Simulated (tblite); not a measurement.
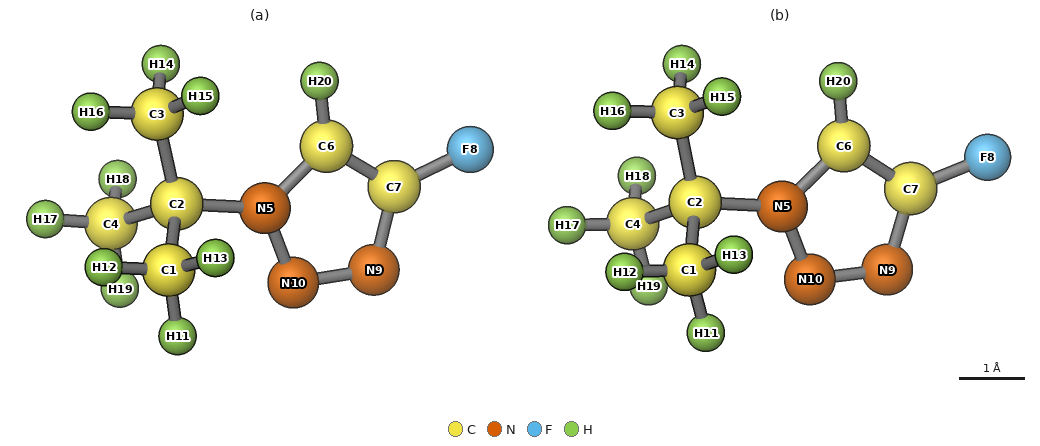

The structure of C₆H₁₀FN₃ before (left) and after (right) a relaxation, at one scale.

A ball-and-stick model, seen at a tilt.

Computed with GFN2-xTB geometry optimisation, gas phase in tblite 0.8.0. 

Q: What changed between the two?

A: H11 moves most after the best rigid fit: 0.15 Å. By element the largest moves are H 0.15 Å, F 0.13 Å, N 0.11 Å, C 0.06 Å. Among the contacts that change: N9–N10 1.337 → 1.282 Å, N5–N10 1.354 → 1.324 Å, C7–N9 1.360 → 1.336 Å, C1–H12 1.108 → 1.086 Å. Among the angles between lasting bonds that change: C1–C2–C3 107.9° → 110.7°, C4–C2–N5 110.1° → 107.3°, C6–C7–F8 124.7° → 127.4°. After 50 geometry steps the energy has fallen by 5.31 kcal/mol.
